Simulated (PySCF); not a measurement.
# Eu(NCS)2: forces at shaken geometries

Aim: move all atoms of relaxed Eu(NCS)2 at random and read energies and forces. The structure is generated, not taken from experiment.

Program: PySCF 2.14.0. Level of theory: BP86, Eu lcecp-0-SVP with ECP53, N def2-SVP, C def2-SVP, S def2-SVP; scalar-relativistic core potentials, no spin–orbit coupling. These are calculated values, not measurements.

4 further runs of the same task are left out: 2 for a known fault of the program, 2 that didn't finish.

**1. The starting structure**

7 atoms, charge 0, spin multiplicity 1.

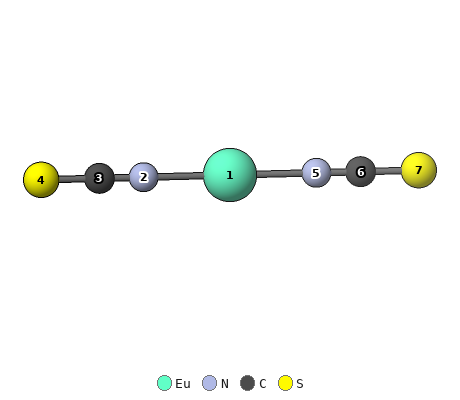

The structure; europium green, nitrogen light blue, carbon dark grey, sulfur yellow; atoms are numbered from 1 in the order of the file.

Coordinates:

```
Eu    0.0000    0.0000    0.0000
N     0.0000    0.0000    2.3806
C     0.0000    0.0000    3.5965
S     0.0000    0.0000    5.2004
N     0.0000    0.0000   -2.3806
C     0.0000    0.0000   -3.5965
S     0.0000    0.0000   -5.2004
```

Formal oxidation states: Eu +2. Each metal's 7 4f electrons lie in its core potential, so multiplicities, spins and levels count the valence alone. An earlier session relaxed this geometry at BP86, Eu lcecp-0-SVP with ECP53, N def2-SVP, C def2-SVP, S def2-SVP (singlet, point group D∞h).

Its energy there is -1011.337784 Eh.

**2. Atoms moved at random, σ = 0.03 Å**

Contents of run.py (the lines that set the calculation):

```python
mol = gto.M(atom='''
Eu     0.00289    -0.03029    -0.00881
N     -0.03849     0.01437     2.36874
C      0.05450     0.02617     3.60214
S      0.00083    -0.00816     5.21676
N     -0.00310    -0.01081    -2.34408
C     -0.01360    -0.00524    -3.58849
S     -0.00303     0.01396    -5.24625''',
    basis={'Eu': 'lcecp-0-SVP', 'N': 'def2-SVP', 'C': 'def2-SVP', 'S': 'def2-SVP'},
    ecp={'Eu': 'lcecp-0-SVP'},
    charge=0, spin=0)
mf = dft.RKS(mol, xc='B88,P86')
mf.grids.atom_grid = (50, 194)  # f atoms: unpruned, at least (60, 302)
mf = mf.density_fit()  # fitting sets: Eu AutoAux, N def2-universal-JKFIT, C def2-universal-JKFIT, S def2-universal-JKFIT
mf.conv_tol = 1e-08; mf.max_cycle = 55
mf.kernel(dm0)  # dm0: the density of the relaxed state
```

Run with:

```console
OMP_NUM_THREADS=2 python run.py
```

Standard output:

```text
init E= -1011.26926073368
cycle= 1 E= -1011.32619566738  delta_E= -0.0569  |g|= 0.136  |ddm|= 0.355
cycle= 2 E= -1011.28058020931  delta_E= 0.0456  |g|=  0.4  |ddm|= 0.589
cycle= 3 E= -1011.33068055652  delta_E= -0.0501  |g|= 0.0739  |ddm|= 0.466
cycle= 4 E= -1011.332079507  delta_E= -0.0014  |g|= 0.0215  |ddm|= 0.0777
cycle= 5 E= -1011.33218065871  delta_E= -0.000101  |g|= 0.00488  |ddm|= 0.0193
cycle= 6 E= -1011.33218445053  delta_E= -3.79e-06  |g|= 0.00363  |ddm|= 0.00709
cycle= 7 E= -1011.33218664926  delta_E= -2.2e-06  |g|= 0.00141  |ddm|= 0.0038
cycle= 8 E= -1011.33218729521  delta_E= -6.46e-07  |g|= 0.000608  |ddm|= 0.00201
cycle= 9 E= -1011.33218741586  delta_E= -1.21e-07  |g|= 9.05e-05  |ddm|= 0.000732
cycle= 10 E= -1011.33218741799  delta_E= -2.13e-09  |g|= 1.48e-05  |ddm|= 0.000116
Extra cycle  E= -1011.33218741752  delta_E= 4.67e-10  |g|= 4.06e-05  |ddm|= 7.3e-05
converged SCF energy = -1011.33218741752
```

Run time: 5.5 s. Hardware: 2 threads of Arm Neoverse V2, shared host.

Result: E = -1011.332187 Eh (+0.152 eV from the relaxed state), frontier levels not given, since the 4f levels lie in the core, Mulliken charge on Eu1 +1.03 e, largest force component 2.917 eV/Å. 

```
atom      Fx      Fy  Fz (eV/Å)
 Eu1  -0.014  -0.010      0.412
  N2   0.476   0.101      1.778
  C3  -0.717  -0.177     -1.204
  S4   0.254   0.078     -0.525
  N5  -0.058  -0.004     -2.917
  C6   0.101   0.051      0.367
  S7  -0.042  -0.039      2.089
```

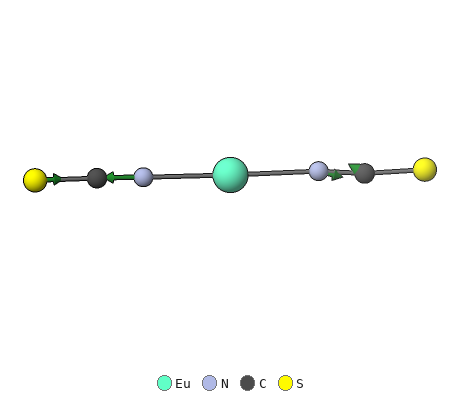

Forces as arrows, the longest for the largest force.

**3. Atoms moved at random, σ = 0.15 Å**

Contents of run.py (the lines that set the calculation):

```python
mol = gto.M(atom='''
Eu     0.16321    -0.07635     0.00833
N     -0.18516     0.06630     2.17491
C     -0.10093     0.07954     3.65768
S      0.05315     0.04073     5.28461
N     -0.12792    -0.09939    -2.30991
C      0.12682    -0.15099    -3.69327
S      0.07083     0.14016    -5.12235''',
    basis={'Eu': 'lcecp-0-SVP', 'N': 'def2-SVP', 'C': 'def2-SVP', 'S': 'def2-SVP'},
    ecp={'Eu': 'lcecp-0-SVP'},
    charge=0, spin=0)
mf = dft.RKS(mol, xc='B88,P86')
mf.grids.atom_grid = (50, 194)  # f atoms: unpruned, at least (60, 302)
mf = mf.density_fit()  # fitting sets: Eu AutoAux, N def2-universal-JKFIT, C def2-universal-JKFIT, S def2-universal-JKFIT
mf.conv_tol = 1e-08; mf.max_cycle = 55
mf.kernel(dm0)  # dm0: the density of the relaxed state
```

Run with:

```console
OMP_NUM_THREADS=2 python run.py
```

Standard output:

```text
init E= -1010.9794392142
cycle= 1 E= -1010.18791935915  delta_E= 0.792  |g|= 1.81  |ddm|= 2.14
cycle= 2 E= -998.415145775691  delta_E= 11.8  |g|= 5.58  |ddm|= 22.7
cycle= 3 E= -1010.16739037738  delta_E= -11.8  |g|= 1.71  |ddm|= 22.3
cycle= 4 E= -1009.69312994115  delta_E= 0.474  |g|= 2.36  |ddm|= 2.79
cycle= 5 E= -1011.15001833391  delta_E= -1.46  |g|= 0.419  |ddm|= 1.67
cycle= 6 E= -1011.05297096407  delta_E= 0.097  |g|= 0.747  |ddm|= 0.892
cycle= 7 E= -1011.19341854161  delta_E= -0.14  |g|= 0.142  |ddm|= 0.674
cycle= 8 E= -1011.19762805205  delta_E= -0.00421  |g|= 0.0707  |ddm|= 0.18
cycle= 9 E= -1011.19867191166  delta_E= -0.00104  |g|= 0.0365  |ddm|= 0.0801
cycle= 10 E= -1011.19908515445  delta_E= -0.000413  |g|= 0.00732  |ddm|= 0.0459
cycle= 11 E= -1011.19909947233  delta_E= -1.43e-05  |g|= 0.00235  |ddm|= 0.0111
cycle= 12 E= -1011.19910051026  delta_E= -1.04e-06  |g|= 0.00155  |ddm|= 0.0045
cycle= 13 E= -1011.19910125253  delta_E= -7.42e-07  |g|= 0.000135  |ddm|= 0.00189
cycle= 14 E= -1011.19910125806  delta_E= -5.53e-09  |g|= 6.65e-05  |ddm|= 0.000275
Extra cycle  E= -1011.19910122368  delta_E= 3.44e-08  |g|= 0.000353  |ddm|= 0.000395
converged SCF energy = -1011.19910122368
```

It took 6.6 s on 2 threads of Arm Neoverse V2, shared host.

It gives: E = -1011.199101 Eh (+3.774 eV from the relaxed state), frontier levels not given, since the 4f levels lie in the core, Mulliken charge on Eu1 +0.88 e, largest force component 16.528 eV/Å. 

```
atom      Fx      Fy  Fz (eV/Å)
 Eu1   0.293  -0.115     -1.605
  N2   0.320   0.239     11.824
  C3  -0.358  -0.222     -7.730
  S4  -0.242   0.098     -2.208
  N5   2.124  -0.919     -8.388
  C6  -2.357  -0.198     16.528
  S7   0.220   1.117     -8.422
```

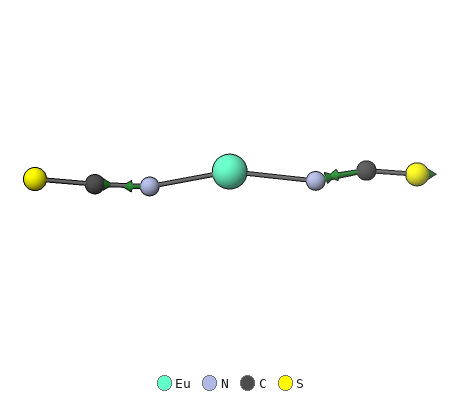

Forces as arrows, the longest for the largest force.

**4. Atoms moved at random, σ = 0.06 Å**

Contents of run.py (the lines that set the calculation):

```python
mol = gto.M(atom='''
Eu    -0.02312     0.01362     0.03794
N      0.00553     0.07762     2.36359
C     -0.12767     0.08419     3.57363
S      0.00798     0.00871     5.18039
N     -0.03996    -0.05350    -2.30613
C      0.07980    -0.05686    -3.61460
S      0.09744    -0.07377    -5.23482''',
    basis={'Eu': 'lcecp-0-SVP', 'N': 'def2-SVP', 'C': 'def2-SVP', 'S': 'def2-SVP'},
    ecp={'Eu': 'lcecp-0-SVP'},
    charge=0, spin=0)
mf = dft.RKS(mol, xc='B88,P86')
mf.grids.atom_grid = (50, 194)  # f atoms: unpruned, at least (60, 302)
mf = mf.density_fit()  # fitting sets: Eu AutoAux, N def2-universal-JKFIT, C def2-universal-JKFIT, S def2-universal-JKFIT
mf.conv_tol = 1e-08; mf.max_cycle = 55
mf.kernel(dm0)  # dm0: the density of the relaxed state
```

Run with:

```console
OMP_NUM_THREADS=2 python run.py
```

Standard output:

```text
init E= -1011.24061067169
cycle= 1 E= -1011.26576396837  delta_E= -0.0252  |g|= 0.42  |ddm|= 0.74
cycle= 2 E= -1010.75583881946  delta_E= 0.51  |g|= 1.33  |ddm|= 1.83
cycle= 3 E= -1011.29292588386  delta_E= -0.537  |g|= 0.323  |ddm|=  1.4
cycle= 4 E= -1011.31871922193  delta_E= -0.0258  |g|= 0.0898  |ddm|= 0.324
cycle= 5 E= -1011.32062184361  delta_E= -0.0019  |g|= 0.0146  |ddm|= 0.0854
cycle= 6 E= -1011.32064296971  delta_E= -2.11e-05  |g|= 0.0127  |ddm|= 0.0284
cycle= 7 E= -1011.32068292532  delta_E= -4e-05  |g|= 0.00385  |ddm|= 0.0142
cycle= 8 E= -1011.32068863546  delta_E= -5.71e-06  |g|= 0.000748  |ddm|= 0.00543
cycle= 9 E= -1011.32068882564  delta_E= -1.9e-07  |g|= 0.0004  |ddm|= 0.000897
cycle= 10 E= -1011.32068883463  delta_E= -8.98e-09  |g|= 6.86e-05  |ddm|= 0.000489
Extra cycle  E= -1011.32068882173  delta_E= 1.29e-08  |g|= 0.00023  |ddm|= 0.000291
converged SCF energy = -1011.32068882173
```

It took 5.5 s on 2 threads of Arm Neoverse V2, shared host.

Result: E = -1011.320689 Eh (+0.465 eV from the relaxed state), frontier levels not given, since the 4f levels lie in the core, Mulliken charge on Eu1 +1.00 e, largest force component 6.530 eV/Å. 

```
atom      Fx      Fy  Fz (eV/Å)
 Eu1   0.001  -0.012     -0.367
  N2  -0.624   0.166      0.574
  C3   1.081  -0.285      0.367
  S4  -0.467   0.135     -0.300
  N5   0.797   0.005     -6.530
  C6  -0.932  -0.034      5.169
  S7   0.144   0.026      1.086
```

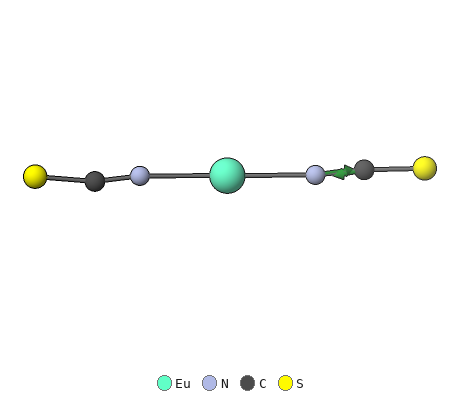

Forces as arrows, the longest for the largest force.

**5. Results**

| σ (Å) | energy rise (eV) | harmonic estimate −½ F·u (eV) | largest force component (eV/Å) |
| --- | --- | --- | --- |
| 0.03 | 0.152 | 0.151 | 2.92 |
| 0.15 | 3.774 | 3.104 | 16.53 |
| 0.06 | 0.465 | 0.446 | 6.53 |

Every displacement raises the energy. For a harmonic well the rise equals −½ F·u; the two differ by at most 18 % here (a move with σ = 0.15 Å), from anharmonicity, the grid and the small forces left at the relaxed point. The bases are small and lack diffuse functions. Spin–orbit coupling is left out.
